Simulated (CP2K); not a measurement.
**TiF4 (SMILES [F][Ti]([F])([F])[F]): PBE/TZV2P-MOLOPT-PBE-GTH (core potential)**

What is the energy change on altering one bond length of TiF4 at PBE/TZV2P-MOLOPT-PBE-GTH (core potential)? 

The results are computed with CP2K 2026.2.

4 further runs of the same task are left out: 3 that didn't finish, 1 set aside as unsound or not needed.

### Step 1. The system as given

TiF4 has 5 atoms, charge 0, and is taken as a singlet. As SMILES, `[F][Ti]([F])([F])[F]`. The shape is that of a PBE0-D4/def2-TZVP optimisation.

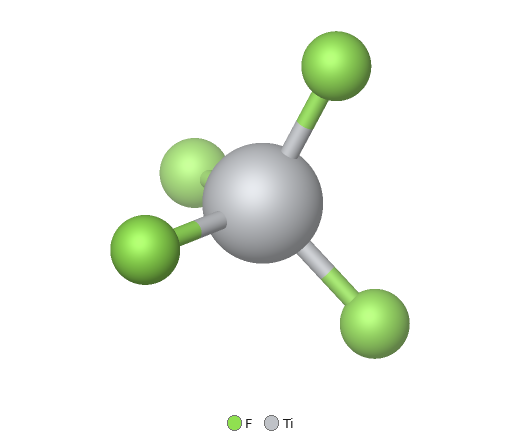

Viewed from a chosen angle; fluorine green, titanium light grey.

### Step 2. A single-point energy at PBE/TZV2P-MOLOPT-PBE-GTH (core potential)

The input, molecule.xyz:

```xyz
5

F      0.175050    -0.756690     1.556510
Ti    -0.000010     0.000040     0.000020
F     -1.250130     1.207040     0.079520
F     -0.427660    -1.200750    -1.183680
F      1.502740     0.750380    -0.452370
```

The input, qs.inp:

```
&GLOBAL
   PROJECT_NAME qs
   RUN_TYPE ENERGY
   PRINT_LEVEL MEDIUM
&END

&FORCE_EVAL
   METHOD QUICKSTEP
   &DFT
      BASIS_SET_FILE_NAME BASIS_MOLOPT_UZH
      POTENTIAL_FILE_NAME POTENTIAL_UZH
      CHARGE 0
      MULTIPLICITY 1
      &QS
         METHOD GPW
         EPS_DEFAULT 1.0E-10
      &END
      &MGRID
         CUTOFF 400
         REL_CUTOFF 50
         NGRIDS 4
      &END
      &POISSON
         PERIODIC NONE
         POISSON_SOLVER MULTIPOLE
      &END
      &SCF
         SCF_GUESS ATOMIC
         EPS_SCF 1.0E-06
         MAX_SCF 40
         &OT ON
            MINIMIZER DIIS
            PRECONDITIONER FULL_ALL
         &END
         &OUTER_SCF
            EPS_SCF 1.0E-06
            MAX_SCF 10
         &END
      &END
      &XC
         &XC_FUNCTIONAL PBE
         &END
      &END
      &PRINT
         &MOMENTS
            PERIODIC F
            REFERENCE COM
            MAX_MOMENT 1
         &END
         &MO_CUBES
            NLUMO 3
            NHOMO -1
            WRITE_CUBE F
         &END
         &HIRSHFELD OFF
         &END
      &END
   &END
   &SUBSYS
      &CELL
         ABC [angstrom] 9.8 9.4 9.7
         PERIODIC NONE
      &END
      &TOPOLOGY
         COORD_FILE_NAME molecule.xyz
         COORD_FILE_FORMAT XYZ
         &CENTER_COORDINATES
         &END
      &END
      &KIND F
         BASIS_SET TZV2P-MOLOPT-PBE-GTH-q7
         POTENTIAL GTH-PBE-q7
      &END
      &KIND Ti
         BASIS_SET TZV2P-MOLOPT-PBE-GTH-q12
         POTENTIAL GTH-PBE-q12
      &END
   &END
&END
```

Command:

```
$ OMP_NUM_THREADS=1 cp2k.psmp -i qs.inp > qs.out 2>&1
```

Standard output:

```text
CP2K| version string:                                       CP2K version 2026.2
 CP2K| Input file name                                                    qs.inp

 GLOBAL| Basis set file name                                    BASIS_MOLOPT_UZH
 GLOBAL| Potential file name                                       POTENTIAL_UZH
 GLOBAL| Coordinate file name                                       molecule.xyz
 GLOBAL| Method name                                                        CP2K
 GLOBAL| Project name                                                         qs
 GLOBAL| Run type                                                         ENERGY
 GLOBAL| FFT library                                                       FFTW3
 GLOBAL| Diagonalization library                                       ScaLAPACK
 GLOBAL| Global print level                                               MEDIUM
 GLOBAL| Total number of message passing processes                             1
 GLOBAL| Number of threads for this process                                    1
 GLOBAL| CPU model name                                                  UNKNOWN

 CELL| Volume [angstrom^3]:                                           893.564000
 CELL| Vector a [angstrom]:       9.800     0.000     0.000   |a| =     9.800000
 CELL| Vector b [angstrom]:       0.000     9.400     0.000   |b| =     9.400000
 CELL| Vector c [angstrom]:       0.000     0.000     9.700   |c| =     9.700000
 CELL| Angle (b,c), alpha [degree]:                                    90.000000
 CELL| Angle (a,c), beta  [degree]:                                    90.000000
 CELL| Angle (a,b), gamma [degree]:                                    90.000000
 CELL| Numerically orthorhombic:                                             YES
 CELL| Periodicity                                                          NONE

 GENERATE|  Preliminary Number of Bonds generated:                             0
 GENERATE|  Achieved consistency in connectivity generation.

 PW_GRID| Information for grid number                                          1
 PW_GRID| Cutoff [a.u.]                                                     33.2
 PW_GRID| spherical cutoff:                                                   NO
 PW_GRID|   Bounds   1              0      49                Points:          50
 PW_GRID|   Bounds   2              0      49                Points:          50
 PW_GRID|   Bounds   3              0      49                Points:          50
 PW_GRID| Volume element (a.u.^3)  0.4824E-01     Volume (a.u.^3)      6030.0688
 PW_GRID| Grid span                                                    HALFSPACE

 DFT| Spin restricted Kohn-Sham (RKS) calculation                            RKS
 DFT| Multiplicity                                                             1
 DFT| Number of spin states                                                    1
 DFT| Charge                                                                   0
 DFT| Self-interaction correction (SIC)                                       NO
 DFT| Cutoffs: density                                              1.000000E-10
 DFT|          gradient                                             1.000000E-10
 DFT|          tau                                                  1.000000E-10
 DFT|          cutoff_smoothing_range                               0.000000E+00
 DFT| XC density smoothing                                                  NONE
 DFT| XC derivatives                                                          PW

 FUNCTIONAL| PBE:

 QS| Method:                                                                 GPW
 QS| Density plane wave grid type                        NON-SPHERICAL FULLSPACE
 QS| Number of grid levels:                                                    4
 QS| Density cutoff [a.u.]:                                                200.0
 QS| Multi grid cutoff [a.u.]: 1) grid level                               200.0
 QS|                           2) grid level                                66.7
 QS|                           3) grid level                                22.2
 QS|                           4) grid level                                 7.4
 QS| Grid level progression factor:                                          3.0
 QS| Relative density cutoff [a.u.]:                                        25.0
 QS| Interaction thresholds: eps_pgf_orb:                                1.0E-05
 QS|                         eps_filter_matrix:                          0.0E+00
 QS|                         eps_core_charge:                            1.0E-12
 QS|                         eps_rho_gspace:                             1.0E-10
 QS|                         eps_rho_rspace:                             1.0E-10
 QS|                         eps_gvg_rspace:                             1.0E-05
 QS|                         eps_ppl:                                    1.0E-02
 QS|                         eps_ppnl:                                   1.0E-07

 ATOMIC KIND INFORMATION

  1. Atomic kind: F                                     Number of atoms:       4

     Orbital Basis Set                                   TZV2P-MOLOPT-PBE-GTH-q7

       Number of orbital shell sets:                                           1
       Number of orbital shells:                                               9
       Number of primitive Cartesian functions:                                5
[... 124 lines left out ...]
  Decoupling Energy:                                               0.0041437960
[... 3 lines left out ...]
  Decoupling Energy:                                               0.0009280767
[... 3 lines left out ...]
  Decoupling Energy:                                               0.0012838029
[... 3 lines left out ...]
  Decoupling Energy:                                               0.0001944161
[... 3 lines left out ...]
  Decoupling Energy:                                               0.0001885905
[... 3 lines left out ...]
  Decoupling Energy:                                               0.0001422876
[... 3 lines left out ...]
  Decoupling Energy:                                               0.0000939119
[... 3 lines left out ...]
  Decoupling Energy:                                               0.0000403352
[... 3 lines left out ...]
  Decoupling Energy:                                               0.0000281816
[... 3 lines left out ...]
  Decoupling Energy:                                               0.0000157852
[... 3 lines left out ...]
  Decoupling Energy:                                               0.0000115279
[... 3 lines left out ...]
  Decoupling Energy:                                               0.0000083061
[... 3 lines left out ...]
  Decoupling Energy:                                               0.0000031003
[... 3 lines left out ...]
  Decoupling Energy:                                              -0.0000019169
[... 3 lines left out ...]
  Decoupling Energy:                                               0.0000024955
[... 3 lines left out ...]
  Decoupling Energy:                                              -0.0000018994
[... 3 lines left out ...]
  Decoupling Energy:                                               0.0000022086
[... 3 lines left out ...]
  Decoupling Energy:                                              -0.0000002462
[... 3 lines left out ...]
  Decoupling Energy:                                               0.0000014765
[... 3 lines left out ...]
  Decoupling Energy:                                               0.0000036394
[... 13 lines left out ...]
  Core Hamiltonian energy:                                     99.40111125219599
[... 1 line left out ...]
  Exchange-correlation energy:                                -25.95369048592072
[... 3 lines left out ...]
  outer SCF iter =    1 RMS gradient =   0.95E-03 energy =       -155.2968088196
[... 9 lines left out ...]
  eps_taylor     :   0.10000E-15                  max_taylor     :             4
  ----------------------------------- OT ---------------------------------------

  Step     Update method      Time    Convergence         Total energy    Change
  ------------------------------------------------------------------------------
  Decoupling Energy:                                               0.0000031882
     1 OT DIIS     0.15E+00    3.3     0.00700728      -155.2974385443 -6.30E-04
  Decoupling Energy:                                              -0.0000110155
     2 OT DIIS     0.15E+00    1.7     0.00293096      -155.3131367034 -1.57E-02
  Decoupling Energy:                                               0.0000022862
     3 OT DIIS     0.15E+00    1.7     0.00293734      -155.3150938410 -1.96E-03
  Decoupling Energy:                                              -0.0000090713
     4 OT DIIS     0.15E+00    1.7     0.00046929      -155.3159520950 -8.58E-04
  Decoupling Energy:                                              -0.0000095418
     5 OT DIIS     0.15E+00    1.7     0.00026415      -155.3159655485 -1.35E-05
  Decoupling Energy:                                              -0.0000091607
     6 OT DIIS     0.15E+00    1.7     0.00003056      -155.3159721017 -6.55E-06
  Decoupling Energy:                                              -0.0000091411
     7 OT DIIS     0.15E+00    1.7     0.00001009      -155.3159723367 -2.35E-07
  Decoupling Energy:                                              -0.0000091367
     8 OT DIIS     0.15E+00    1.7     0.00000594      -155.3159723480 -1.13E-08
  Decoupling Energy:                                              -0.0000091393
     9 OT DIIS     0.15E+00    1.7     0.00000122      -155.3159723516 -3.55E-09
  Decoupling Energy:                                              -0.0000091393
    10 OT DIIS     0.15E+00    1.7     0.00000015      -155.3159723518 -2.57E-10

  *** SCF run converged in    10 steps ***

  Electronic density on regular grids:        -39.9999999245        0.0000000755
  Core density on regular grids:               39.9999999991       -0.0000000009
  Total charge density on r-space grids:        0.0000000747
  Total charge density g-space grids:           0.0000000747

  Overlap energy of the core charge distribution:               0.00000000000576
  Self energy of the core charge distribution:               -364.03921510321868
  Core Hamiltonian energy:                                     99.39584438572079
  Hartree energy:                                             135.28742560300779
  Exchange-correlation energy:                                -25.96002723736201

  Total energy:                                              -155.31597235184634

  outer SCF iter =    2 RMS gradient =   0.15E-06 energy =       -155.3159723518
  outer SCF loop converged in   2 iterations or   50 steps

 !-----------------------------------------------------------------------------!
                     Mulliken Population Analysis

 #  Atom  Element  Kind  Atomic population                           Net charge
       1     F        1          7.373673                             -0.373673
       2     Ti       2         10.504300                              1.495700
       3     F        1          7.374030                             -0.374030
       4     F        1          7.374100                             -0.374100
       5     F        1          7.373897                             -0.373897
 # Total charge                             40.000000                  0.000000

 !-----------------------------------------------------------------------------!

 ELECTRIC/MAGNETIC MOMENTS
  Reference Point [Bohr]              9.02096889      8.87579305      8.81290726
  Charges
    Electronic=    -40.00000000    Core=    40.00000000    Total=     0.00000000
  Dipoles are based on the traditional operator.
  Dipole moment [Debye]
    X= -0.6362702E-04 Y=  0.1027002E-03 Z=  0.4848242E-03  Total=      0.0004997

  Eigenvalues of the occupied subspace spin            1
 ---------------------------------------------
      -2.36495291     -1.50352973     -1.50352384     -1.50351498
      -1.09028207     -1.07476407     -1.07473947     -1.07472351
      -0.44049862     -0.44048521     -0.44042897     -0.42883808
      -0.42880751     -0.42169819     -0.39830387     -0.39826752
      -0.39820886     -0.38276822     -0.38272175     -0.38266317
 Fermi Energy [eV] :  -10.412794

  Using OT eigensolver for additional unoccupied orbitals spin            1
  Lowest Eigenvalues of the unoccupied subspace spin            1
 -----------------------------------------------------
 OT| Eigensolver reached convergence in 227 iterations
      -0.14402372     -0.14401609     -0.09672837

 HOMO - LUMO gap [eV] :    6.493710

 ENERGY| Total FORCE_EVAL ( QS ) energy [hartree]           -155.315972351846341

 MEMORY| Estimated peak process memory [MiB]                                 749

 -------------------------------------------------------------------------------
 ----                             MULTIGRID INFO                            ----
 -------------------------------------------------------------------------------
 count for grid        1:          34395          cutoff [a.u.]          200.00
 count for grid        2:          11001          cutoff [a.u.]           66.67
 count for grid        3:           7443          cutoff [a.u.]           22.22
 count for grid        4:           2731          cutoff [a.u.]            7.41
 total gridlevel count  :          55570

 -------------------------------------------------------------------------------
 -                                                                             -
 -                                T I M I N G                                  -
 -                                                                             -
 -------------------------------------------------------------------------------
 SUBROUTINE                       CALLS  ASD         SELF TIME        TOTAL TIME
                                MAXIMUM       AVERAGE  MAXIMUM  AVERAGE  MAXIMUM
 CP2K                                 1  1.0    0.077    0.077   85.736   85.736
 qs_energies                          1  2.0    0.000    0.000   85.176   85.176
 scf_env_do_scf                       1  3.0    0.000    0.000   83.454   83.454
 scf_env_do_scf_inner_loop           50  4.0    0.004    0.004   80.482   80.482
 qs_ks_update_qs_env                 52  5.0    0.000    0.000   71.280   71.280
 rebuild_ks_matrix                   50  6.0    0.000    0.000   71.276   71.276
 qs_ks_build_kohn_sham_matrix        50  7.0    0.006    0.006   71.276   71.276
 qs_vxc_create                       50  8.0    0.001    0.001   56.092   56.092
 xc_vxc_pw_create                    50  9.0    0.498    0.498   56.091   56.091
 fft_wrap_pw1pw2                    856 10.3    0.015    0.015   43.900   43.900
 fft_wrap_pw1pw2_200                553 11.8    0.167    0.167   41.989   41.989
 xc_rho_set_and_dset_create          50 10.0    0.658    0.658   37.198   37.198
 fft3d_s                            857 12.3   26.672   26.672   26.686   26.686
 xc_pw_derive                       300 11.0    0.003    0.003   25.971   25.971
 xc_functional_eval                  50 11.0    0.000    0.000   24.621   24.621
 -------------------------------------------------------------------------------

 -------------------------------------------------------------------------------
```

It took 86 s on 1 thread of Arm Neoverse N1, shared host; peak memory 0.73 GiB.

(Part 1 of 2 ends here.)
